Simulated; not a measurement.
## Electronic structure of ClH$_{8}$NO$_{2}$Si$_{3}$···H$_{4}$OSi in real space

Input

```
crystal:
  periodic: [false, false, false]
  atoms:
    - {symbol: Si, position_ang: [0.905516, 0.364528, 1.341903]}
    - {symbol: O, position_ang: [0.635651, 0.276976, -2.010055]}
    - {symbol: Si, position_ang: [-0.942827, 0.566684, -2.345841]}
    - {symbol: O, position_ang: [-0.653718, 0.701408, 1.119303]}
    - {symbol: Si, position_ang: [-2.207064, 0.396080, 1.569836]}
    - {symbol: O, position_ang: [1.307644, -1.133723, 0.937243]}
    - {symbol: Si, position_ang: [1.212434, -2.383006, -0.134068]}
    - {symbol: Cl, position_ang: [1.336508, 0.582081, 3.330927]}
    - {symbol: H, position_ang: [1.054103, 0.800609, -1.299330]}
    - {symbol: N, position_ang: [1.766759, 1.456278, 0.335629]}
    - {symbol: H, position_ang: [-1.307081, 1.985434, -2.071010]}
    - {symbol: H, position_ang: [-1.164330, 0.264805, -3.781930]}
    - {symbol: H, position_ang: [-1.852057, -0.300191, -1.543262]}
    - {symbol: H, position_ang: [-2.527573, -1.031676, 1.326890]}
    - {symbol: H, position_ang: [-2.372455, 0.707854, 3.011291]}
    - {symbol: H, position_ang: [-3.087245, 1.267044, 0.757941]}
    - {symbol: H, position_ang: [1.467629, -3.623775, 0.638978]}
    - {symbol: H, position_ang: [2.250561, -2.226857, -1.178050]}
    - {symbol: H, position_ang: [-0.141459, -2.443398, -0.733430]}
    - {symbol: H, position_ang: [2.769020, 1.334752, 0.287513]}
    - {symbol: H, position_ang: [1.549988, 2.437990, 0.439625]}
basis:
  gaussian: {orbitals: def2-TZVPP}
hamiltonian: {xc: pbe0, dispersion: d4}
output: {orbitals: {seedname: orbitals}}
```

Command:

```sh
dft run in.yaml --threads 4 --pin off --events-out ev --progress --plain --max-ram 46080MiB --backend cuda --devices 0, --max-vram 37GiB
```

The product side of a reaction path; geometry: PBE0-D4/def2-TZVP.

All numbers below come from an electronic-structure code, RKS PBE0-D4/def2-TZVPP.

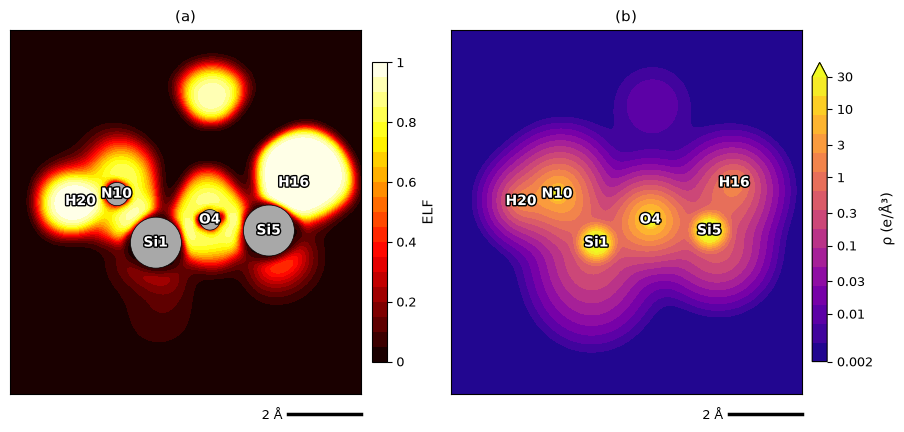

Figure 1. (a) electron localisation function; (b) electron density on the plane of atoms Si1, O4 and Si5. Grey discs cover the atomic cores in the ELF map.

Read the bonding off the picture.

The plane passes through Si, O, N and H nuclei.
Si–O (1.61 Å): the density is about 1.2 e/Å³ at the midpoint; the ELF peaks at about 0.85 between the atoms; a polar covalent bond.
Si–N (1.72 Å): the density is about 1.2 e/Å³ at the midpoint; the ELF peaks at about 0.90 between the atoms: a shared but strongly polarised pair.
Si–O (1.65 Å): the density is about 1.1 e/Å³ at the midpoint; the ELF peaks at about 0.85 between the atoms, as expected for a shared but strongly polarised pair.
N–H (1.01 Å): ρ at the midpoint is about 2.9 e/Å³; the ELF climbs to about 1 towards the hydrogen, as it does in any bond to H; an ordinary covalent bond to hydrogen.
The ELF also peaks beside O4, away from the bonds: lone-pair regions.

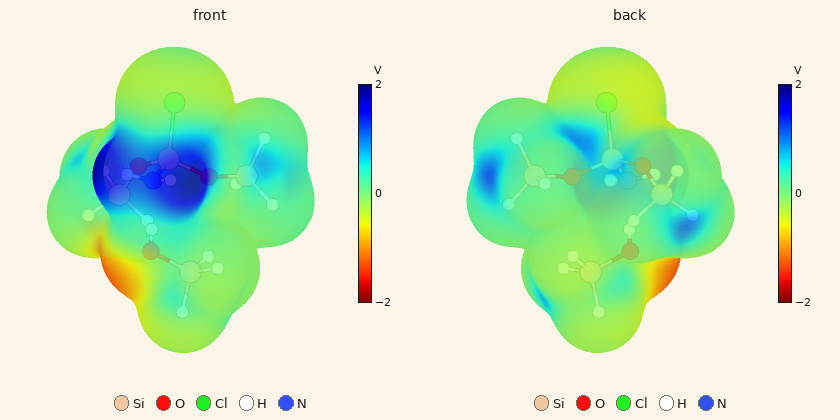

Figure 2. The electrostatic potential painted on the density surface at 0.001 e/bohr³, seen from the front and from behind; the colour scale runs from red (negative) to blue (positive).

Describe the electrostatic potential map.

The most negative region (about −1.2 V, or −28 kcal/mol for a unit charge) lies over O2, the most positive (about +1.8 V, or +42 kcal/mol for a unit charge) over H20 and H21. O2 is a likely acceptor of a hydrogen bond.

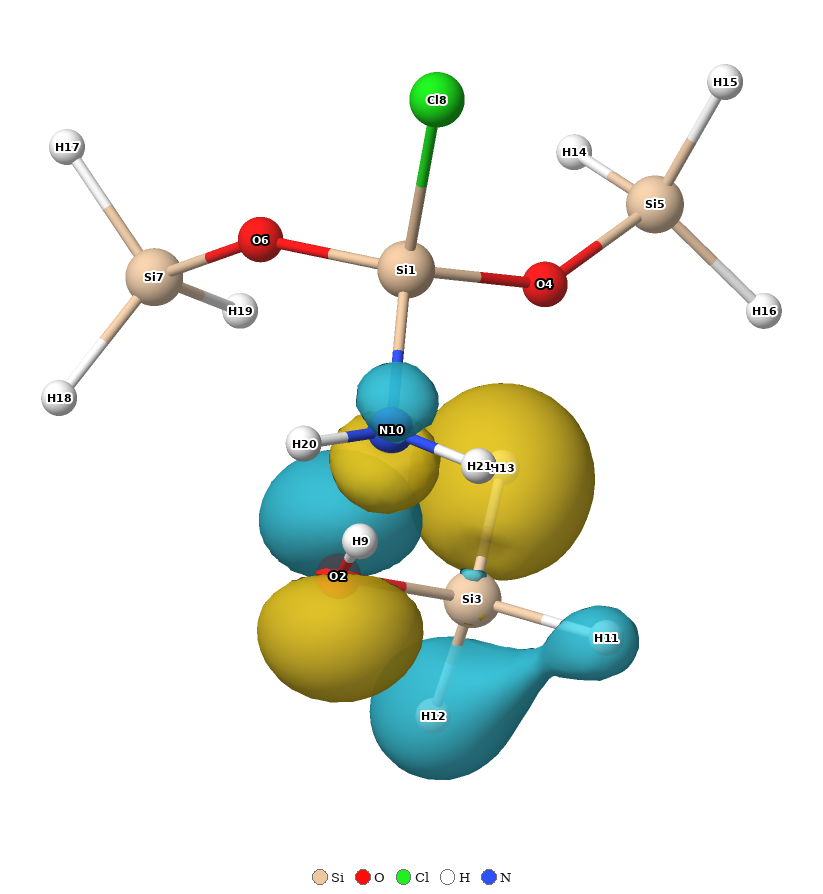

Figure 3. The HOMO at ±0.15 Å⁻³ᐟ² (yellow and cyan are the two phases), seen at a tilt.

Describe this orbital and give its energy.

Its weight (Hirshfeld) is mainly on O2 (about 40 %), Si3 (about 20 %), H13 (about 15 %), H12 (about 10 %) and N10 (about 5 %). Its energy is −8.40 eV.

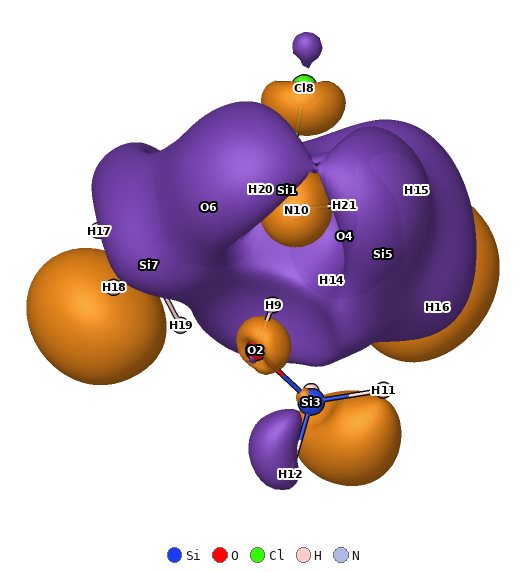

Figure 4. The LUMO at ±0.05 Å⁻³ᐟ² (orange and purple are the two phases), seen at a tilt.

What is the character of this orbital?

It lies mainly on Si5 (about 20 %), Si7 (about 15 %), Si1 (about 10 %) and Si3 (about 5 %). Its energy is −0.32 eV.

The PBE0-D4/def2-TZVPP run behind this (21 atoms in its input) needed 5.5 s of wall time on one NVIDIA H100 GPU, with 4 threads of AMD EPYC 7R13. The host and GPU were shared with other jobs. The program was a development build.
